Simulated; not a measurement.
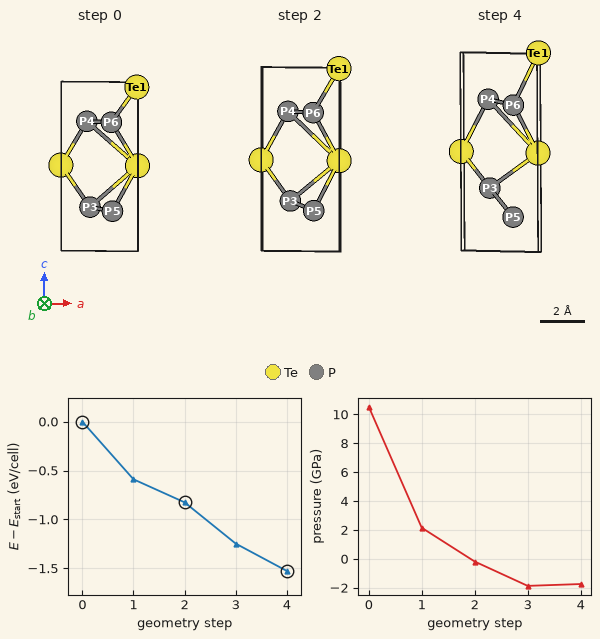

Frames of a relaxation of crystalline TeP₂ (a generated structure, set up in P1) (coarse preliminary run), marked on the history of the run. A ball-and-stick model of the cell of the calculation, seen along the b axis.

Method: DFT PBE, scalar-relativistic, plane waves, PAW. (plane-wave cutoff 420 eV; k-point mesh 6 × 6 × 4; occupations gaussian; smearing width 0.2 eV; no spin polarisation; cell and atoms relaxed; force threshold 0.025 eV/Å; at most 60 steps)

**Describe the path.**

The run was cut off at its time limit before the relaxation converged, so the last structure is only a point on the way. The largest move relative to the cell is that of a P atom, 0.60 Å along [0 −1 −2]. Largest moves by element: P 0.60 Å, Te 0.34 Å. The drawn cell changes as follows: a 4.028 → 3.958 Å (−1.7 %), b 4.046 → 3.985 Å (−1.5 %), c 7.816 → 9.162 Å (+17.2 %), α 88.3° → 88.2°, β 91.3° → 92.1°, γ 118.5° → 114.3°; the volume changes by +17.6 %. Some distances before and after: P–Te 2.949 → 3.727 Å, P–Te 3.223 → 3.951 Å, P–Te 3.135 → 3.802 Å, P–Te 2.970 → 3.539 Å. Bond angles that change, for instance: Te–P–P 74.8° → 96.2°, Te–P–P 128.9° → 118.6°, Te–P–P 77.9° → 87.4°. The space group stays P1 (No. 1). The energy falls by 1.526 eV per cell of the calculation in 4 geometry steps. The largest force component goes from 1.3 to 0.59 eV/Å. Pressure: 10.54 GPa at the start and −1.74 GPa at the end. From step 0 to 2: a Te atom moves most (0.21 Å), volume +12.5 %, energy −0.825 eV per cell of the calculation. From step 2 to 4: a P atom moves most (0.45 Å), volume +4.5 %, energy −0.701 eV per cell of the calculation.

| step | E − E(0), meV/atom | largest force component, eV/Å | pressure, GPa | volume, Å³/atom |
| --- | --- | --- | --- | --- |
| 0 | 0.00 | 1.3180 | 10.54 | 18.649 |
| 1 | -98.22 | 0.5255 | 2.16 | 20.269 |
| 2 | -137.50 | 0.8569 | -0.18 | 20.988 |
| 3 | -207.76 | 0.7059 | -1.86 | 21.628 |
| 4 | -254.37 | 0.5886 | -1.74 | 21.930 |

The PBE cell relaxation behind this (6 atoms in its input) was stopped at its time limit after 2.1 min of wall time on one thread of Arm Neoverse V2, with a peak memory of 0.47 GiB. Launch command: `dft run input.yaml --threads 1 --pin off --max-ram 2048MiB --backend cpu --events-out ev --progress --plain --runs-dir out`. The host was shared, so the time is rough. The program was a development build.
